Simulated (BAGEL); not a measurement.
# SiH2Cl2 (SiCl2H2) at HF/aug-cc-pVDZ (density fitting with qzvpp-jkfit)

What is the vertical electron affinity of SiH2Cl2 (SiCl2H2) at HF/aug-cc-pVDZ (density fitting with qzvpp-jkfit)? 

The results are computed with BAGEL 1.2.2.

**1. The molecule**

The species is SiH2Cl2 (5 atoms), meant as a singlet with charge 0. SMILES: `[H][Si]([H])(Cl)Cl`. Geometry: relaxed at GFN2-xTB.

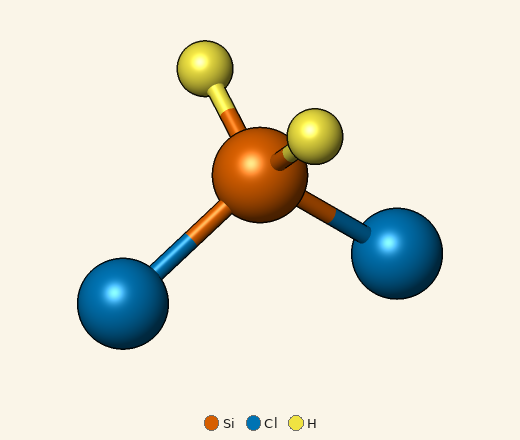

Viewed from a chosen angle; silicon orange, chlorine blue, hydrogen yellow.

**2. The energy at HF/aug-cc-pVDZ (density fitting with qzvpp-jkfit)**

job.json

```json
{ "bagel" : [

{
  "title" : "molecule",
  "basis" : "aug-cc-pvdz.json",
  "df_basis" : "qzvpp-jkfit",
  "angstrom" : true,
  "geometry" : [
    { "atom" : "Si", "xyz" : [   -0.114410,    0.000100,   -0.080100 ] },
    { "atom" : "Cl", "xyz" : [   -0.106910,   -0.020950,    1.929170 ] },
    { "atom" : "Cl", "xyz" : [    1.776060,    0.014740,   -0.761640 ] },
    { "atom" : "H", "xyz" : [   -0.781060,    1.211900,   -0.531030 ] },
    { "atom" : "H", "xyz" : [   -0.773670,   -1.205780,   -0.556400 ] }
  ]
},
{
  "title" : "hf"
},
{
  "title" : "print",
  "file" : "orbitals.molden",
  "orbitals" : true
}

]}
```

The basis set aug-cc-pVDZ is read from a file made from the Basis Set Exchange's data (not shown).

Run with:

```console
BAGEL_NUM_THREADS=1 BAGEL job.json > job.out
```

What it wrote:

```text
* using 1 threads per process

  ===============================================================
  ===============================================================

  *** Geometry ***

  { "atom" : "Si", "xyz" : [     -0.216204,      0.000189,     -0.151367 ] },
  { "atom" : "Cl", "xyz" : [     -0.202031,     -0.039590,      3.645603 ] },
  { "atom" : "Cl", "xyz" : [      3.356267,      0.027855,     -1.439291 ] },
  { "atom" : "H", "xyz" : [     -1.475989,      2.290159,     -1.003501 ] },
  { "atom" : "H", "xyz" : [     -1.462024,     -2.278594,     -1.051444 ] },

  Number of auxiliary basis functions:      420

  Since a DF basis is specified, we compute 2- and 3-index integrals:
    o Being stored without compression. Storage requirement is 0.033 GB

  Number of basis functions:       99
  Number of electrons      :       50

    * METHOD: MOLECULE                             0.15

  *** RHF ***

  === Nuclear Repulsion ===
   195.0165139934

      * DIIS with orbital gradients will be used.

  === RHF iteration (aug-cc-pvdz.json) ===
      0      -1209.08569826          0.01077786           0.06
      1      -1209.18567961          0.00527574           0.05
      2      -1209.20338596          0.00100002           0.05
      3      -1209.20421326          0.00018480           0.05
      4      -1209.20424385          0.00004834           0.05
      5      -1209.20424642          0.00001307           0.05
      6      -1209.20424661          0.00000317           0.05
      7      -1209.20424662          0.00000094           0.05
      8      -1209.20424662          0.00000024           0.06
      9      -1209.20424662          0.00000010           0.05
     10      -1209.20424662          0.00000002           0.05
     11      -1209.20424662          0.00000001           0.05
    * SCF iteration converged.

    * Permanent dipole moment:
           (    0.438949,    -0.000895,     0.306910) a.u.

    * METHOD: HF                                   0.78

    * METHOD: PRINT                                0.02

  ===============================================================
```

It took 1.1 s on 1 thread of Arm Neoverse V2, shared host; peak memory 0.12 GiB.

**3. The doublet anion**

calc.json

```json
{ "bagel" : [

{
  "title" : "molecule",
  "basis" : "aug-cc-pvdz.json",
  "df_basis" : "qzvpp-jkfit",
  "angstrom" : "true",
  "geometry" : [
    { "atom" : "Si", "xyz" : [      -0.114410,       0.000100,      -0.080100 ] },
    { "atom" : "Cl", "xyz" : [      -0.106910,      -0.020950,       1.929170 ] },
    { "atom" : "Cl", "xyz" : [       1.776060,       0.014740,      -0.761640 ] },
    { "atom" : "H", "xyz" : [      -0.781060,       1.211900,      -0.531030 ] },
    { "atom" : "H", "xyz" : [      -0.773670,      -1.205780,      -0.556400 ] }
  ]
},

{
  "title" : "uhf",
  "charge" : -1,
  "nopen" : 1
},

{
  "title" : "print",
  "file" : "orbitals.molden",
  "orbitals" : "true"
}

]}
```

The basis set aug-cc-pVDZ is read from a file made from the Basis Set Exchange's data (not shown).

Run with:

```console
BAGEL_NUM_THREADS=1 BAGEL calc.json > calc.out
```

What it wrote:

```text
* using 1 threads per process

  ===============================================================
  ===============================================================

  *** Geometry ***

  { "atom" : "Si", "xyz" : [     -0.216204,      0.000189,     -0.151367 ] },
  { "atom" : "Cl", "xyz" : [     -0.202031,     -0.039590,      3.645603 ] },
  { "atom" : "Cl", "xyz" : [      3.356267,      0.027855,     -1.439291 ] },
  { "atom" : "H", "xyz" : [     -1.475989,      2.290159,     -1.003501 ] },
  { "atom" : "H", "xyz" : [     -1.462024,     -2.278594,     -1.051444 ] },

  Number of auxiliary basis functions:      420

  Since a DF basis is specified, we compute 2- and 3-index integrals:
    o Being stored without compression. Storage requirement is 0.033 GB

  Number of basis functions:       99
  Number of electrons      :       50

    * METHOD: MOLECULE                             0.15

  *** Open-shell HF ***

  === Nuclear Repulsion ===
   195.0165139934

      * DIIS with orbital gradients will be used.

  === UHF iteration (aug-cc-pvdz.json) ===
      0      -1208.96954252          0.01841136           0.12
      1      -1209.10660661          0.01098491           0.12
      2      -1209.14023160          0.00345719           0.12
      3      -1209.15054061          0.00215751           0.12
      4      -1209.15720682          0.00069271           0.12
      5      -1209.15904533          0.00042758           0.12
      6      -1209.15999202          0.00024942           0.12
      7      -1209.16060287          0.00021447           0.12
      8      -1209.16136533          0.00019147           0.12
      9      -1209.16168202          0.00014241           0.12
     10      -1209.16216864          0.00018905           0.12
     11      -1209.16215091          0.00011027           0.12
     12      -1209.16223240          0.00005896           0.12
     13      -1209.16223915          0.00004746           0.12
     14      -1209.16224007          0.00000784           0.12
     15      -1209.16224018          0.00000140           0.12
     16      -1209.16224019          0.00000053           0.12
     17      -1209.16224020          0.00000043           0.12
     18      -1209.16224020          0.00000038           0.12
     19      -1209.16224020          0.00000031           0.12
     20      -1209.16224020          0.00000018           0.12
     21      -1209.16224020          0.00000007           0.12
     22      -1209.16224020          0.00000003           0.12
     23      -1209.16224020          0.00000003           0.12
     24      -1209.16224020          0.00000002           0.12
     25      -1209.16224020          0.00000002           0.12
     26      -1209.16224020          0.00000001           0.12
     27      -1209.16224020          0.00000001           0.12
    * SCF iteration converged.

    * S^2 (UHF) is 0.7503

    * Permanent dipole moment:
           (   -3.500325,     0.002751,    -2.448497) a.u.

    * METHOD: UHF                                  3.40

    * METHOD: PRINT                                0.02

  ===============================================================
```

Wall time 3.9 s (1 thread of Arm Neoverse V2, shared host); peak memory 0.12 GiB.

**4. Outcome**

Level: HF/aug-cc-pVDZ (density fitting with qzvpp-jkfit).

| quantity | value |
| --- | --- |
| singlet SiH2Cl2: total energy | -1209.20425 Eh |
| singlet SiH2Cl2: dipole moment | 1.36 D |
| singlet SiH2Cl2: HOMO energy | -12.37 eV |
| singlet SiH2Cl2: LUMO energy | 1.20 eV |
| singlet SiH2Cl2: HOMO–LUMO gap | 13.56 eV |
| doublet anion: total energy | -1209.16224 Eh |
| doublet anion: ⟨S²⟩ | 0.750 |
| vertical electron affinity (to the doublet anion) | -1.143 eV |

What this shows: The anion lies 1.14 eV (26 kcal/mol) above the neutral: the electron isn't bound at this level, and such a value depends on the basis. Hartree–Fock misses the correlation that binds many anions.
